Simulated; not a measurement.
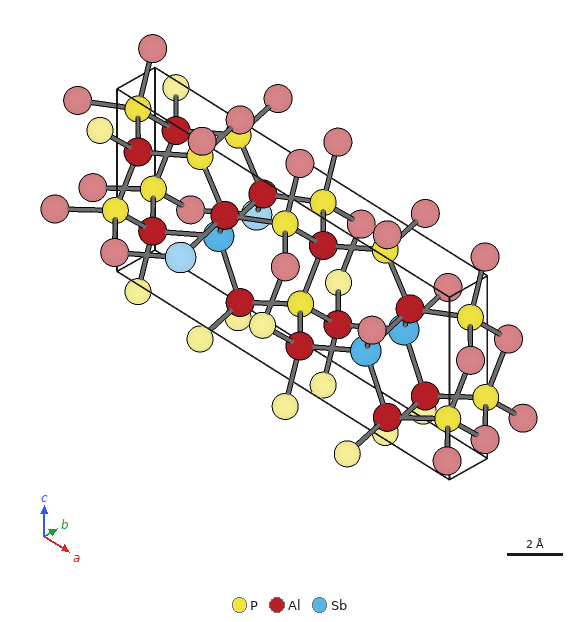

The structure (ball-and-stick view of the cell 2 times as large as that of the calculation, set on its symmetry axes, seen slightly off an axis; neighbours outside the cell are drawn fainter). An atom can appear more than once, as a periodic image.

## Run report: Al$_{4}$SbP$_{3}$, single-point calculation

- system: Al$_{4}$SbP$_{3}$ (8 atoms in the cell)
- method: DFT, r2SCAN, plane waves, PAW

The structure was built on a prototype by a generator; it need not be a known phase. The run did not end well. The geometry comes from this level: r2SCAN.

Input file
```yaml
crystal:
  lattice:
    - [7.4061728115, -1.9928746117, 0.0291093514]
    - [7.4061728115, 1.9928746117, 0.0291093514]
    - [-3.2273692177, 0.0, 6.0988218924]
  atoms:
    - { symbol: P, position: [1.0050166984, 1.0050166984, 0.6718277205] }
    - { symbol: P, position: [0.7502663671, 0.7502663671, 0.0853576581] }
    - { symbol: Al, position: [0.1868188288, 0.1868188288, 0.8713226328] }
    - { symbol: Al, position: [0.9366065342, 0.9366065342, 0.2734894224] }
    - { symbol: P, position: [0.4941893436, 0.4941893436, 0.1624714659] }
    - { symbol: Sb, position: [0.2516421942, 0.2516421942, 0.5819758478] }
    - { symbol: Al, position: [0.6755512857, 0.6755512857, 0.3225518769] }
    - { symbol: Al, position: [0.4499087482, 0.4499087482, 0.7810033756] }
kpoints:
  mp_grid: { grid: [6, 6, 4] }
hamiltonian:
  xc: r2scan
scf:
  occupations: { method: fixed }
dielectric: {}
```

Run on 4 threads of Arm Neoverse V1, 24 GiB of memory available, shared host.

Launch command:
```bash
dft run input.yaml --threads 4 --pin off --max-ram 6451MiB --backend cpu --events-out ev --progress --plain --runs-dir out
```

What the program printed
```
Engine: dft, aarch64-unknown-linux-gnu
Pseudopotentials: kind: paw
Pseudopotential: P, paw, valence charge 5, recommended cutoff 500 eV (meta_gga), P.paw
Pseudopotential: Al, paw, valence charge 3, recommended cutoff 500 eV (meta_gga), Al.paw
Pseudopotential: Sb, paw, valence charge 15, recommended cutoff 500 eV (meta_gga), Sb.paw
Functional definition: r2SCAN
  parameter k0 = 0.174
  parameter k1 = 0.065
  parameter a1 = 4.9479
  exchange = r2scan_x(k0 = k0, k1 = k1, a1 = a1)
  correlation = r2scan_c
Crystal: 8 atoms, lattice volume = 180.406 Å³
Basis set: ecut = 500 eV, 4585 PW (Γ), exchange–correlation on 240×240×216 points (64 copies of the dense FFT grid, shifted against one another)
Bands: 29, of which v1, the nominal top of the filled ones, is band 21 counted from 1 (20 counted from 0)
Symmetry: 2 space group operations
k-points: 76 of 144 (irreducible under 1 space group operation, time reversal used)
Non-local potential: P, projectors of the file, l = 0: 2, l = 1: 2, l = 2: 2
Non-local potential: Al, projectors of the file, l = 0: 2, l = 1: 2, l = 2: 1
Non-local potential: Sb, projectors of the file, l = 0: 2, l = 1: 2, l = 2: 2, l = 3: 2
PAW form: soft (Blöchl's): semilocal exchange-correlation on the pseudo side does not see the compensation charge
PAW frozen core: P, regenerated for the run's functional (the file was generated under x = pbe(κ = 0.804, μ = 0.2195149727645171), c = pbe(β = 0.06672455060314922))
PAW frozen core: Al, regenerated for the run's functional (the file was generated under x = pbe(κ = 0.804, μ = 0.2195149727645171), c = pbe(β = 0.06672455060314922))
PAW frozen core: Sb, regenerated for the run's functional (the file was generated under x = pbe(κ = 0.804, μ = 0.2195149727645171), c = pbe(β = 0.06672455060314922))
PAW one-centre angular grid: P, 302 points (default); XC on 160 Gauss nodes
PAW one-centre angular grid: Al, 302 points (default); XC on 160 Gauss nodes
PAW one-centre angular grid: Sb, 590 points (default); XC on 160 Gauss nodes
Initial density: superposition of atomic densities (neutral atoms: chi_scale 0, normalization atom), corrected by the library's trained network
Initial wavefunctions: pseudopotential atomic-orbital guess
Functional: x = r2scan, c = r2scan; τ floored in thin density (d = 2e-4 eV/Å³)
SCF iter   1: F=—  HF=-10942.598037 eV  |F-HF|=—  |Δ(HF+E_count)|=         —  Δρ=3.47e-3  dr2=3.89e-2  dr2_τ=4.21e-2  ethr=1.77e-3  ⟨swp⟩=6.2  Hψ=10005  notcnv=0  defer=444
preconditioner: auto → Resta (q_TF=auto, 2.140 Å⁻¹)  ε∞=4.2  [insulator: Δε(μ)=1.393 eV  Ē_g=8.677 eV  n_scr=38 (ndim 8)  ℏωp=15.6 eV  f_vac=0.000  ε∞_Penn≈4.2]
SCF iter   2: F=—  HF=-10942.699780 eV  |F-HF|=—  |Δ(HF+E_count)|=   1.02e-1  Δρ=2.31e-3  dr2=1.44e-2  dr2_τ=1.31e-4  ethr=9.26e-5  ⟨swp⟩=3.3  Hψ=4614  notcnv=0  defer=456
SCF iter   3: F=—  HF=-10942.697754 eV  |F-HF|=—  |Δ(HF+E_count)|=   2.03e-3  Δρ=4.87e-4  dr2=4.52e-4  dr2_τ=3.65e-5  ethr=3.42e-5  ⟨swp⟩=3.0  Hψ=3329  notcnv=0  defer=456
SCF iter   4: F=—  HF=-10942.697777 eV  |F-HF|=—  |Δ(HF+E_count)|=   2.34e-5  Δρ=1.65e-4  dr2=5.69e-5  dr2_τ=1.72e-6  ethr=1.08e-6  ⟨swp⟩=2.7  Hψ=4283  notcnv=0  defer=456
SCF iter   5: F=—  HF=-10942.697799 eV  |F-HF|=—  |Δ(HF+E_count)|=   2.19e-5  Δρ=3.81e-5  dr2=3.61e-6  dr2_τ=8.20e-8  ethr=1.36e-7  ⟨swp⟩=2.0  Hψ=3011  notcnv=0  defer=456
SCF iter   6: F=—  HF=-10942.697810 eV  |F-HF|=—  |Δ(HF+E_count)|=   1.15e-5  Δρ=1.01e-5  dr2=2.55e-7  dr2_τ=8.57e-9  ethr=8.59e-9  ⟨swp⟩=2.9  Hψ=4087  notcnv=0  defer=454
SCF iter   7: F=—  HF=-10942.697810 eV  |F-HF|=—  |Δ(HF+E_count)|=   1.11e-7  Δρ=2.22e-6  dr2=1.31e-8  dr2_τ=2.44e-10  ethr=6.06e-10  ⟨swp⟩=2.0  Hψ=3576  notcnv=0  defer=454
SCF iter   8: F=—  HF=-10942.697810 eV  |F-HF|=—  |Δ(HF+E_count)|=   2.73e-9  Δρ=5.28e-7  dr2=7.66e-10  dr2_τ=4.98e-11  ethr=3.12e-11  ⟨swp⟩=3.0  Hψ=4436  notcnv=0  defer=454
SCF iter   9: F=-10942.697810 eV  HF=-10942.697810 eV  |F-HF|=2.00e-11  |Δ(HF+E_count)|=  4.00e-11  Δρ=1.54e-7  dr2=6.75e-11  dr2_τ=2.43e-12  ethr=1.00e-12  ⟨swp⟩=14.8  Hψ=13754  notcnv=0
SCF 1 converged in 9 iterations: F = -10942.697810 eV  dr2 = 6.75e-11
  greatest PAW one-centre occupation: 0.993 electrons in one spin orbital (limit 2), on the Sb atom at site 5 (counted from 0), in its partial waves of l = 2
```

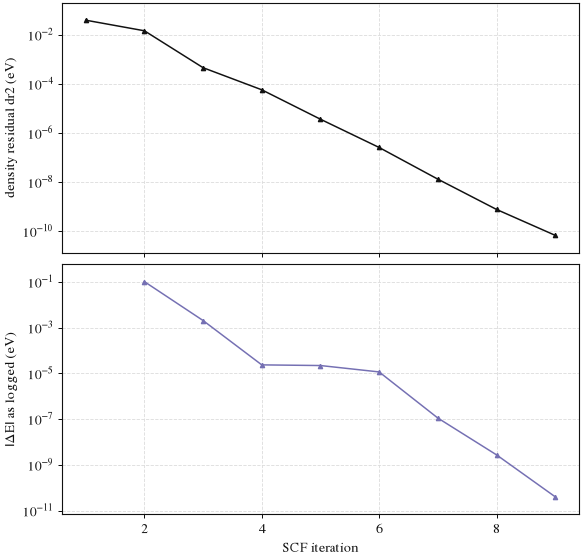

Convergence of the self-consistent field: density residual dr2 and size of the energy change against the SCF iteration. The run ended after 9 iterations.

```
NSCF: frozen V_eff on 3 k-points
DFPT response loops at Γ: preconditioner auto → Resta (q_TF=auto, 2.140 Å⁻¹)  ε∞=6.8 (no band partly filled); β = 1.00, the filter's whole step (`scf.mixing.beta` (0.50) is not read by the response loops at its default; to damp them type it under 1.00, their step now; it binds the ground state too); Broyden in place of MSR1
Step cancelled. What follows is not a result of the run: it is the report of the last solve that finished, which converged after 9 SCF iterations.
Free energy (F): -10942.697810 eV
Harris-Foulkes:  -10942.697810 eV  (|F-HF|=2.00e-11)
Internal energy: -10942.697810 eV  (E = F + TS)
E sigma→0 (E₀):  -10942.697810 eV
Fermi energy:    5.949549 eV
--- Per-component energies (eV) ---
  E_band       = -206.317859
  E_kinetic    = 510.496414
  E_local      = -2454.094636  (includes V_loc(G=0)·N_el)
  E_nonlocal   = 503.667774
  E_hartree    = 1091.997351
  E_xc         = -450.049930
  E_vxc        = -422.381325  (∫ρ·V_xc dr)
  E_paw        = -8224.214742  (= ΣΔE_a)
  E_vpaw       = -548.263147  (= ΣTr[D̂ρ^β])
  E_aug_tail   = -0.000002  (compensation charges beyond the density's cutoff)
  E_vtau       = 20.262290  (kinetic-family band-sum trace: ∫τ·v_τ [+ j·A + Jᵃ·Aᵃ] dr)
  E_ewald      = -1920.493117
  E_core_change = -0.006922  (= ΣΔE_core)
  E_smearing   = -0.000000  (= −TS)
  E_closure    = -0.000000  (closes the sum)
  Σ components = -10942.697810   (vs F -10942.697810, Δ=0.00e0)
--- Band table (eV; the first three rows and the last of 76) ---
  k-point 0: bands = ["-22.7343", "-22.7260", "-22.7228", "-22.6984", "-22.6830", "-6.6107", "-5.1162", "-4.9433", "-3.8722", "-0.6089", "-0.2652", "-0.1363", "3.2243", "3.3452", "3.4832", "3.5518", "4.1419", "4.2636", "5.2868", "5.6070", "5.9495", "7.4371", "7.5488", "7.6504", "8.5947", "8.7423", "9.3069", "9.5076", "9.5997"]
  k-point 1: bands = ["-22.7343", "-22.7260", "-22.7228", "-22.6984", "-22.6830", "-6.4344", "-5.2860", "-5.0701", "-4.0754", "-0.2786", "0.0986", "0.5968", "2.6941", "3.2279", "3.2419", "3.6075", "3.7113", "4.1448", "4.3531", "5.1154", "5.7822", "7.4166", "8.0488", "8.2259", "8.8373", "9.5243", "9.6806", "9.9423", "10.0600"]
  k-point 2: bands = ["-22.7343", "-22.7260", "-22.7228", "-22.6984", "-22.6830", "-6.0698", "-5.7528", "-5.0915", "-4.2281", "0.2403", "0.5335", "1.8236", "2.1260", "2.4945", "2.6452", "3.2929", "3.6061", "3.8867", "4.1273", "4.8063", "5.5823", "7.7525", "7.8131", "8.7630", "9.1203", "9.6771", "9.8559", "10.6876", "10.9236"]
  k-point 75: bands = ["-22.7343", "-22.7260", "-22.7228", "-22.6984", "-22.6830", "-6.0320", "-5.8026", "-5.0867", "-4.2216", "0.2890", "0.5397", "1.7906", "2.1375", "2.2168", "2.8161", "3.2851", "3.6017", "4.0223", "4.1520", "4.7388", "5.5721", "7.6954", "8.1960", "8.7684", "9.0998", "9.3374", "9.7465", "10.5460", "10.8574"]
End of that report.
Error: SIGTERM received: cancelled by the caller after 1022 completed visits to k-points in the stopped stage of the field's basis
```

Outcome

```json
{"quantity": "outcome", "value": "stopped at the time limit"}
{"quantity": "space group (tolerance 0.01 Å)", "value": "Cm (8)"}
{"quantity": "wall time", "value": "4.4 min (CPU time 17 min)"}
{"quantity": "peak memory", "value": "4.7 GiB"}
```

The run was cut off by its time limit, so the output is incomplete.
